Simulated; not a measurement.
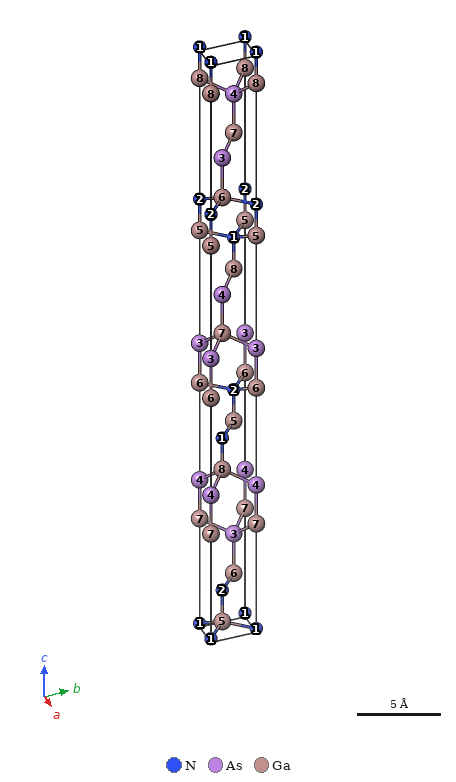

The structure (ball-and-stick view of the cell 3 times as large as that of the calculation, set on its symmetry axes, seen slightly off an axis; atoms are numbered from 1 in the order of the input). An atom can appear more than once, as a periodic image.

**Ga$_{2}$AsN: single-point calculation**

Ga$_{2}$AsN (R3m, 8 atoms in the cell), computed with DFT, r2SCAN, plane waves, PAW, no spin polarisation.

The structure was built on a prototype by a generator; it need not be a known phase. The geometry comes from this level: r2SCAN. It belongs to a series of runs on one base structure; here: volume +3%. Figures and captions count atoms from 1; the log counts them from 0 in places.

### The input
```yaml
crystal:
  lattice:
    - [1.8162519165, 1.0486135329, 12.0352049897]
    - [-1.8162519165, 1.0486135329, 12.0352049897]
    - [0.0, -2.0972270658, 12.0352049897]
  atoms:
    - { symbol: "N", position: [0.0064801539, 0.0064801539, 0.0064801539] }
    - { symbol: "N", position: [0.7425120492, 0.7425120492, 0.7425120492] }
    - { symbol: As, position: [0.4925063216, 0.4925063216, 0.4925063216] }
    - { symbol: As, position: [0.2555468617, 0.2555468617, 0.2555468617] }
    - { symbol: Ga, position: [0.6882837343, 0.6882837343, 0.6882837343] }
    - { symbol: Ga, position: [0.4239852526, 0.4239852526, 0.4239852526] }
    - { symbol: Ga, position: [0.1883868859, 0.1883868859, 0.1883868859] }
    - { symbol: Ga, position: [0.9522987407, 0.9522987407, 0.9522987407] }
kpoints:
  mp_grid: { grid: [6, 6, 6] }
hamiltonian:
  xc: r2scan
scf:
  occupations: { method: fermi_dirac, width: 0.02 }
  n_extra_bands: 6
output:
  forces: true
  stress: true
  eigenvalues: true
```

Machine: 2 threads of Arm Neoverse V2, 24 GiB of memory available, shared host.

Command:
```bash
dft run input.yaml --threads 2 --pin off --max-ram 3686MiB --backend cpu --events-out ev --progress --plain --runs-dir out
```

### Log
```
basis.fft_grid_basis auto: the FFT boxes are laid along the combinations [[1, 0, -1], [0, 1, -1], [0, 0, 1]] of the cell's own vectors, 3.633, 3.633 and 12.217 Å long. The dense box has 27×27×90 points. Along the cell's own vectors, as sized, it would have 90×90×90, 11.11 times as many. Of the 6 symmetry operations that the crystal satisfies within crystal.symmetry.tolerance (time reversal apart; of a slab, those that keep its plane) the dense box along the cell's own vectors carries 6, and the one as laid loses 4 of those. basis.fft_grid_basis: typed keeps the cell's own vectors: state it where this run's energies or levels are differenced outside the engine with another run's, or held beside a run that keeps those vectors.
scf.n_extra_bands = 6 over 46 filled bands (N_el = 92.0): the run solves 52 bands
Engine: dft, aarch64-unknown-linux-gnu
Pseudopotentials: kind: paw
Pseudopotential: N, paw, valence charge 5, recommended cutoff 500 eV (meta_gga), N.paw
Pseudopotential: As, paw, valence charge 15, recommended cutoff 500 eV (meta_gga), As.paw
Pseudopotential: Ga, paw, valence charge 13, recommended cutoff 500 eV (meta_gga), Ga.paw
Functional definition: r2SCAN
  parameter k0 = 0.174
  parameter k1 = 0.065
  parameter a1 = 4.9479
  exchange = r2scan_x(k0 = k0, k1 = k1, a1 = a1)
  correlation = r2scan_c
Crystal: 8 atoms, lattice volume = 137.530 Å³
Basis set: ecut = 500 eV, 3523 PW (Γ), FFT grids on a1−a3, a2−a3, a3, exchange–correlation on 108×108×360 points (64 copies of the dense FFT grid, shifted against one another)
Bands: 52, of which v1, the nominal top of the filled ones, is band 46 counted from 1 (45 counted from 0)
Symmetry: 6 space group operations
Space group: R3m (ITA 160), of the structure as read, at distance tolerance 5.2e-5 Å
k-points: 32 of 216 (time reversal used)
Non-local potential: N, projectors of the file, l = 0: 2, l = 1: 2, l = 2: 1
Non-local potential: As, projectors of the file, l = 0: 2, l = 1: 2, l = 2: 3, l = 3: 1
Non-local potential: Ga, projectors of the file, l = 0: 2, l = 1: 2, l = 2: 3, l = 3: 1
PAW form: soft (Blöchl's): semilocal exchange-correlation on the pseudo side does not see the compensation charge
PAW frozen core: N, regenerated for the run's functional (the file was generated under x = pbe(κ = 0.804, μ = 0.2195149727645171), c = pbe(β = 0.06672455060314922))
PAW frozen core: As, regenerated for the run's functional (the file was generated under x = pbe(κ = 0.804, μ = 0.2195149727645171), c = pbe(β = 0.06672455060314922))
PAW frozen core: Ga, regenerated for the run's functional (the file was generated under x = pbe(κ = 0.804, μ = 0.2195149727645171), c = pbe(β = 0.06672455060314922))
PAW one-centre angular grid: N, 302 points (default); XC on 160 Gauss nodes
PAW one-centre angular grid: As, 590 points (default); XC on 160 Gauss nodes
PAW one-centre angular grid: Ga, 590 points (default); XC on 160 Gauss nodes
Initial density: superposition of atomic densities (neutral atoms: chi_scale 0, normalization atom), corrected by the library's trained network
Initial wavefunctions: pseudopotential atomic-orbital guess
Functional: x = r2scan, c = r2scan; τ floored in thin density (d = 2e-4 eV/Å³)
SCF iter   1: F=—  HF=-25661.163097 eV  |F-HF|=—  |Δ(HF+E_count)|=         —  Δρ=1.03e-2  dr2=1.52e-1  dr2_τ=8.57e-2  ethr=1.77e-3  ⟨swp⟩=6.8  Hψ=6934  notcnv=0
preconditioner: auto → LDOS  [insulator: Δε(μ)=0.050 eV  Ē_g=14.787 eV  σ=0.020 eV  W_gap=0.53  n_scr=44 (ndim 8)  ℏωp=26.9 eV  f_vac=0.031  D(μ)=1.26/eV (n_scr^D=4)  ε∞_Penn≈4.3  β→1.0]
SCF iter   2: F=—  HF=-25661.267541 eV  |F-HF|=—  |Δ(HF+E_count)|=   1.04e-1  Δρ=7.44e-3  dr2=7.38e-2  dr2_τ=2.45e-3  ethr=1.66e-4  ⟨swp⟩=3.1  Hψ=3754  notcnv=0  defer=39
SCF iter   3: F=—  HF=-25661.203757 eV  |F-HF|=—  |Δ(HF+E_count)|=   6.38e-2  Δρ=1.98e-3  dr2=3.64e-3  dr2_τ=8.42e-5  ethr=8.03e-5  ⟨swp⟩=3.0  Hψ=3296  notcnv=0  defer=39
SCF iter   4: F=—  HF=-25661.203757 eV  |F-HF|=—  |Δ(HF+E_count)|=   1.42e-8  Δρ=5.74e-4  dr2=1.60e-3  dr2_τ=3.87e-5  ethr=3.96e-6  ⟨swp⟩=2.0  Hψ=3250  notcnv=0  defer=39
SCF iter   5: F=—  HF=-25661.203483 eV  |F-HF|=—  |Δ(HF+E_count)|=   2.74e-4  Δρ=2.44e-4  dr2=3.85e-4  dr2_τ=7.59e-6  ethr=1.74e-6  ⟨swp⟩=2.0  Hψ=3150  notcnv=0  defer=39
SCF iter   6: F=—  HF=-25661.203429 eV  |F-HF|=—  |Δ(HF+E_count)|=   5.40e-5  Δρ=8.08e-5  dr2=1.13e-5  dr2_τ=1.76e-7  ethr=4.19e-7  ⟨swp⟩=2.0  Hψ=1908  notcnv=0  defer=39
SCF iter   7: F=—  HF=-25661.203450 eV  |F-HF|=—  |Δ(HF+E_count)|=   2.09e-5  Δρ=3.57e-5  dr2=1.36e-6  dr2_τ=3.61e-8  ethr=1.23e-8  ⟨swp⟩=2.0  Hψ=3135  notcnv=0  defer=39
SCF iter   8: F=—  HF=-25661.203450 eV  |F-HF|=—  |Δ(HF+E_count)|=   6.92e-7  Δρ=9.92e-6  dr2=3.09e-7  dr2_τ=4.33e-9  ethr=1.48e-9  ⟨swp⟩=2.0  Hψ=2771  notcnv=0  defer=39
SCF iter   9: F=-25661.203450 eV  HF=-25661.203450 eV  |F-HF|=3.18e-8  |Δ(HF+E_count)|=   3.41e-8  Δρ=3.54e-6  dr2=4.17e-8  dr2_τ=1.13e-9  ethr=1.09e-10  ⟨swp⟩=9.2  Hψ=6631  notcnv=0
SCF 1 converged in 9 iterations: F = -25661.203450 eV  dr2 = 4.17e-8
  greatest PAW one-centre occupation: 0.999 electrons in one spin orbital (limit 2), on the As atom at site 2 (counted from 0), in its partial waves of l = 2
SCF converged after 9 iterations
Free energy (F): -25661.203450 eV
Harris-Foulkes:  -25661.203450 eV  (|F-HF|=3.18e-8)
Internal energy: -25661.202149 eV  (E = F + TS)
E sigma→0 (E₀):  -25661.202799 eV
Entropy (-TS):   -0.001302 eV (-0.163 meV/atom)
Fermi energy:    9.389492 eV
--- Per-component energies (eV) ---
  E_band       = -713.812184
  E_kinetic    = 921.434965
  E_local      = -11907.698615  (includes V_loc(G=0)·N_el)
  E_nonlocal   = 464.933311
  E_hartree    = 5830.171739
  E_xc         = -513.996543
  E_vxc        = -571.487005  (∫ρ·V_xc dr)
  E_paw        = -11975.834758  (= ΣΔE_a)
  E_vpaw       = -1312.101258  (= ΣTr[D̂ρ^β])
  E_aug_tail   = -0.000157  (compensation charges beyond the density's cutoff)
  E_vtau       = 30.762457  (kinetic-family band-sum trace: ∫τ·v_τ [+ j·A + Jᵃ·Aᵃ] dr)
  E_ewald      = -8474.625867
  E_core_change = -5.586224  (= ΣΔE_core)
  E_smearing   = -0.001302  (= −TS)
  E_closure    = 0.000000  (closes the sum)
  Σ components = -25661.203450   (vs F -25661.203450, Δ=0.00e0)
--- Forces (eV/Å), atoms counted from 1 ---
  atom   1  N      0.00000000     0.00000000    -0.12082974
  atom   2  N     -0.00000000     0.00000000    -0.17154392
  atom   3  As     0.00000000    -0.00000000     0.13747937
  atom   4  As     0.00000000    -0.00000000     0.19035293
  atom   5  Ga     0.00000000    -0.00000000     0.13677571
  atom   6  Ga     0.00000000    -0.00000000     0.09216356
  atom   7  Ga     0.00000000     0.00000000    -0.16354153
  atom   8  Ga     0.00000000     0.00000000    -0.10064727
  max |Σ_I F_I| component: 2.09e-4 eV/Å
--- Stress (GPa, compression-positive) ---
       -2.768898       0.000000       0.000000
        0.000000      -2.768898       0.000000
        0.000000      -0.000000      -3.672321
  P = ⅓ Tr σ = -3.0700 GPa (-30.700 kbar)
--- Band table (eV; the first three rows and the last of 32) ---
  k-point 0: bands = ["-26.7633", "-26.7607", "-26.7544", "-26.7544", "-26.7463", "-26.7463", "-26.7241", "-26.7241", "-26.7079", "-26.7079", "-7.8954", "-7.7136", "-6.9273", "-6.9171", "-6.9171", "-6.8454", "-6.8454", "-6.7356", "-6.7356", "-6.6305", "-6.6305", "-6.4073", "-6.3480", "-6.3480", "-6.2604", "-6.2604", "-6.2424", "-6.2424", "-6.2144", "-6.1169", "-6.1169", "-5.6145", "-4.5896", "-3.6486", "1.3519", "3.7528", "3.8763", "6.0583", "6.0583", "6.6239", "6.6239", "7.4664", "7.8769", "9.1683", "9.1683", "9.5713", "9.7308", "9.7308", "12.3992", "13.1668", "13.6370", "14.4320"]
  k-point 1: bands = ["-26.7626", "-26.7600", "-26.7548", "-26.7544", "-26.7468", "-26.7463", "-26.7241", "-26.7228", "-26.7079", "-26.7065", "-7.8571", "-7.6811", "-6.9645", "-6.9072", "-6.8538", "-6.8380", "-6.8348", "-6.7193", "-6.6658", "-6.6379", "-6.6305", "-6.4288", "-6.3714", "-6.3367", "-6.2864", "-6.2538", "-6.2488", "-6.2356", "-6.1333", "-6.1183", "-6.1078", "-5.4579", "-4.1971", "-3.3222", "1.6104", "3.3758", "3.7674", "5.1667", "5.5407", "5.7062", "6.4286", "6.9325", "7.2325", "7.6606", "8.5133", "9.1478", "9.3753", "10.5532", "12.4164", "12.9614", "13.6587", "14.2897"]
  k-point 2: bands = ["-26.7613", "-26.7588", "-26.7556", "-26.7543", "-26.7477", "-26.7464", "-26.7241", "-26.7202", "-26.7078", "-26.7039", "-7.8141", "-7.6369", "-6.9677", "-6.8963", "-6.8662", "-6.8141", "-6.7903", "-6.6889", "-6.6634", "-6.6273", "-6.4841", "-6.4708", "-6.4099", "-6.3204", "-6.2970", "-6.2663", "-6.2318", "-6.2111", "-6.1543", "-6.1187", "-5.7600", "-5.1544", "-3.1688", "-2.4707", "1.8675", "2.2191", "2.9136", "3.6691", "4.4361", "5.1341", "5.3569", "5.9205", "6.0181", "6.9035", "7.6146", "8.2795", "10.4386", "10.9197", "11.5094", "12.1457", "12.6178", "13.6210"]
  k-point 31: bands = ["-26.7633", "-26.7607", "-26.7544", "-26.7544", "-26.7463", "-26.7463", "-26.7241", "-26.7241", "-26.7079", "-26.7079", "-7.8951", "-7.7135", "-6.9264", "-6.9171", "-6.9171", "-6.8454", "-6.8454", "-6.7356", "-6.7356", "-6.6305", "-6.6305", "-6.4074", "-6.3479", "-6.3479", "-6.2603", "-6.2603", "-6.2424", "-6.2424", "-6.2075", "-6.1169", "-6.1169", "-5.6575", "-4.4623", "-3.7661", "1.8997", "2.3237", "5.6329", "5.9174", "6.0588", "6.0588", "6.6227", "6.6227", "8.9669", "9.1822", "9.1822", "9.3188", "9.7134", "9.7134", "12.0773", "13.1390", "13.6784", "14.5061"]
```

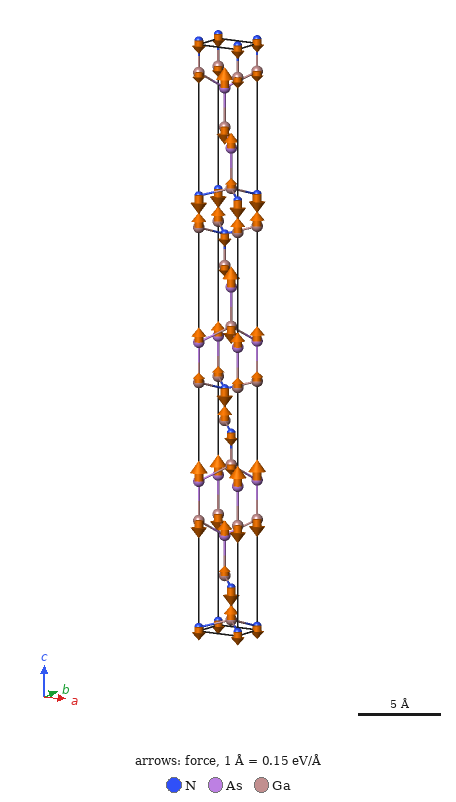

Forces on the atoms as orange arrows (ball-and-stick view of the cell 3 times as large as that of the calculation, set on its symmetry axes, seen slightly off an axis). The largest act on As4 (0.19 eV/Å); N2 (0.17 eV/Å); Ga7 (0.16 eV/Å); As3 (0.14 eV/Å), among others. Atoms are counted from 1 in the order of the input and aren't labelled in the picture. The geometry is not a stationary point of this energy.

### Key numbers

| quantity | value |
| --- | --- |
| outcome | converged |
| space group (tolerance 0.01 Å) | R3m (160) |
| electrons treated | 92 |
| free energy | −25661.2035 eV |
| Fermi energy | 9.389 eV |
| band gap | none (metallic) |
| pressure | −3.07 GPa |
| largest force (length of the vector) | 0.190 eV/Å |
| wall time | 25 s (CPU time 51 s) |
| peak memory | 0.71 GiB |
